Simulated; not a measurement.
## GaS$_{2}$: single-point calculation

GaS$_{2}$ (3 atoms in the cell), computed with DFT, r2SCAN, plane waves, PAW.

The structure was made by swapping elements on the sites of another compound; it need not be a known phase. The run did not end well. Figures and captions count atoms from 1; the log counts them from 0 in places.

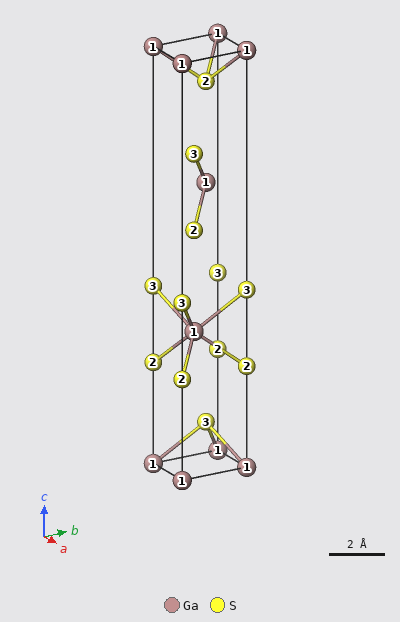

Fig. 1: The input geometry (ball-and-stick view of the cell 3 times as large as that of the calculation, set on its symmetry axes, seen slightly off an axis; atoms are numbered from 1 in the order of the input). Near neighbours in the crystal (not all of them lie inside the picture): Ga has 6 S at 2.48 to 2.50 Å; S has 3 Ga at 2.48 to 2.50 Å.

## Input file
```yaml
crystal:
  lattice:
    - [1.7640656405, 1.0184837724, 5.2262520545]
    - [-1.7640656405, 1.0184837724, 5.2262520545]
    - [0.0, -2.0369675448, 5.2262520545]
  atoms:
    - { symbol: Ga, position: [0.9993520017, 0.9993520017, 0.9993520017] }
    - { symbol: S, position: [0.2419958611, 0.2419958611, 0.2419958611] }
    - { symbol: S, position: [0.4253521373, 0.4253521373, 0.4253521373] }
  symmetry: { detect: false }
basis:
  ecutwfc: "300 eV"
kpoints:
  mp_grid: { grid: [18, 18, 18] }
hamiltonian:
  xc: r2scan
scf:
  occupations: { method: gaussian, width: 0.1 }
output:
  forces: true
  eigenvalues: true
  stress: true
```

Machine: 1 thread of Arm Neoverse V1, 24 GiB of memory available, shared host.

Launched with:
```bash
dft run input.yaml --threads 1 --pin off --max-ram 2560MiB --backend cpu --events-out ev --progress --plain --runs-dir out
```

## What the program printed
```
Warning: basis.ecutwfc = 300 eV is below the records' recommended 500 eV, and the density's cutoff is lower with it unless basis.ecutrho_ratio is high enough to keep the records' density cutoff: compare with a run at a higher cutoff
basis.fft_grid_basis auto: the FFT boxes are laid along the combinations [[1, 0, -1], [0, 1, -1], [0, 0, 1]] of the cell's own vectors, 3.528, 3.528 and 5.609 Å long. The dense box has 20×20×32 points. Along the cell's own vectors, as sized, it would have 32×32×32, 2.56 times as many. Of the 6 symmetry operations that the crystal satisfies within crystal.symmetry.tolerance (time reversal apart; of a slab, those that keep its plane) the dense box along the cell's own vectors carries 6, and the one as laid loses 4 of those. basis.fft_grid_basis: typed keeps the cell's own vectors: state it where this run's energies or levels are differenced outside the engine with another run's, or held beside a run that keeps those vectors.
Engine: dft, aarch64-unknown-linux-gnu
Pseudopotentials: kind: paw
Pseudopotential: Ga, paw, valence charge 13, recommended cutoff 500 eV (meta_gga), Ga.paw
Pseudopotential: S, paw, valence charge 6, recommended cutoff 500 eV (meta_gga), S.paw
Functional definition: r2SCAN
  parameter k0 = 0.174
  parameter k1 = 0.065
  parameter a1 = 4.9479
  exchange = r2scan_x(k0 = k0, k1 = k1, a1 = a1)
  correlation = r2scan_c
Crystal: 3 atoms, lattice volume = 56.339 Å³
Basis set: ecut = 300 eV, 651 PW (Γ), FFT grids on a1−a3, a2−a3, a3, exchange–correlation on 80×80×128 points (64 copies of the dense FFT grid, shifted against one another)
Bands: 17, of which v1, the nominal top of the filled ones, is band 13 counted from 1 (12 counted from 0)
Symmetry: 1 space group operations
k-points: 2920 of 5832 (time reversal used)
Non-local potential: Ga, projectors of the file, l = 0: 2, l = 1: 2, l = 2: 3, l = 3: 1
Non-local potential: S, projectors of the file, l = 0: 2, l = 1: 2, l = 2: 2
PAW form: soft (Blöchl's): semilocal exchange-correlation on the pseudo side does not see the compensation charge
PAW frozen core: Ga, regenerated for the run's functional (the file was generated under x = pbe(κ = 0.804, μ = 0.2195149727645171), c = pbe(β = 0.06672455060314922))
PAW frozen core: S, regenerated for the run's functional (the file was generated under x = pbe(κ = 0.804, μ = 0.2195149727645171), c = pbe(β = 0.06672455060314922))
PAW one-centre angular grid: Ga, 590 points (default); XC on 160 Gauss nodes
PAW one-centre angular grid: S, 302 points (default); XC on 160 Gauss nodes
Initial density: superposition of atomic densities (neutral atoms: chi_scale 0, normalization atom), corrected by the library's trained network
Initial wavefunctions: pseudopotential atomic-orbital guess
Functional: x = r2scan, c = r2scan; τ floored in thin density (d = 2e-4 eV/Å³)
SCF iter   1: F=—  HF=-5602.108648 eV  |F-HF|=—  |Δ(HF+E_count)|=         —  Δρ=8.86e-3  dr2=2.39e-2  dr2_τ=9.94e-3  ethr=1.77e-3  ⟨swp⟩=5.0  Hψ=257743  notcnv=0
preconditioner: auto → Kerker (q_TF=auto, 2.383 Å⁻¹)  [metal: Δε(μ)=0.003 eV  Ē_g=14.567 eV  σ=0.100 eV  W_gap=0.02  n_scr=14 (ndim 8)  ℏωp=24.7 eV  f_vac=0.004  D(μ)=1.93/eV (n_scr^D=16)]
SCF iter   2: F=—  HF=-5602.137158 eV  |F-HF|=—  |Δ(HF+E_count)|=   2.85e-2  Δρ=5.23e-3  dr2=9.52e-3  dr2_τ=8.50e-5  ethr=9.55e-5  ⟨swp⟩=2.6  Hψ=108325  notcnv=0  defer=638
SCF iter   3: F=—  HF=-5602.137210 eV  |F-HF|=—  |Δ(HF+E_count)|=   5.16e-5  Δρ=8.45e-4  dr2=5.66e-4  dr2_τ=3.97e-5  ethr=3.81e-5  ⟨swp⟩=2.5  Hψ=70133  notcnv=0  defer=638
SCF iter   4: F=—  HF=-5602.137112 eV  |F-HF|=—  |Δ(HF+E_count)|=   9.75e-5  Δρ=4.72e-4  dr2=2.64e-4  dr2_τ=2.25e-6  ethr=2.26e-6  ⟨swp⟩=3.0  Hψ=85355  notcnv=0  defer=638
SCF iter   5: F=—  HF=-5602.137098 eV  |F-HF|=—  |Δ(HF+E_count)|=   1.42e-5  Δρ=2.18e-4  dr2=9.73e-5  dr2_τ=1.21e-6  ethr=1.06e-6  ⟨swp⟩=2.3  Hψ=70574  notcnv=0  defer=638
SCF iter   6: F=—  HF=-5602.137087 eV  |F-HF|=—  |Δ(HF+E_count)|=   1.15e-5  Δρ=7.53e-5  dr2=9.52e-6  dr2_τ=4.82e-8  ethr=3.89e-7  ⟨swp⟩=2.3  Hψ=61418  notcnv=0  defer=638
SCF iter   7: F=—  HF=-5602.137087 eV  |F-HF|=—  |Δ(HF+E_count)|=   2.65e-7  Δρ=1.59e-5  dr2=2.16e-7  dr2_τ=4.47e-9  ethr=3.81e-8  ⟨swp⟩=2.0  Hψ=62085  notcnv=0  defer=638
```

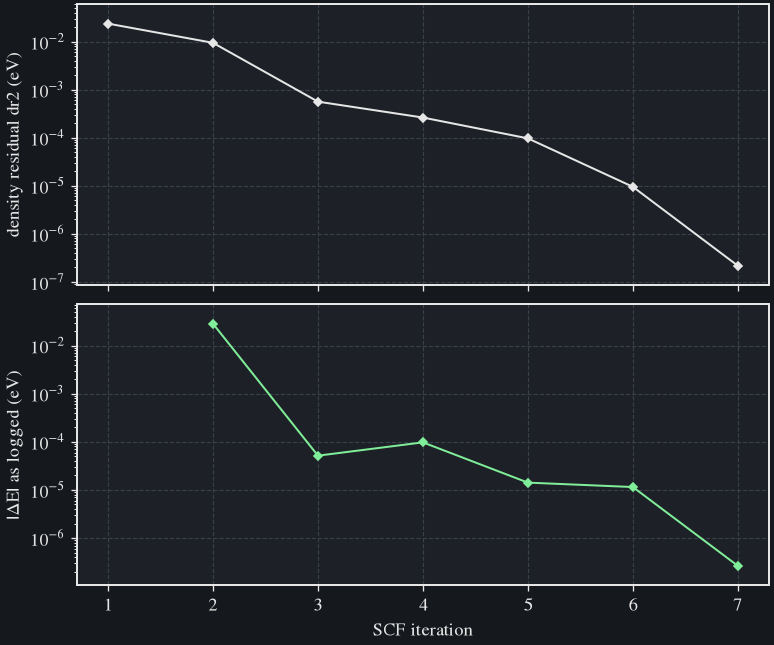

Fig. 2: Convergence of the self-consistent field: density residual dr2 and size of the energy change against the SCF iteration. The run ended after 7 iterations.

## Outcome

| quantity | value |
| --- | --- |
| outcome | stopped at the time limit |
| space group (tolerance 0.01 Å) | R3m (160) |
| wall time | 4.8 min |
| peak memory | 1.8 GiB |

Settings chosen away from the usual ones: hamiltonian.xc set to r2scan (from pbe); crystal.symmetry set to {"detect": false}; basis.ecutwfc set to 300 eV (from 420). The run was cut off by its time limit, so the output is incomplete. Warnings of the run: the cutoff is below the recommended one.
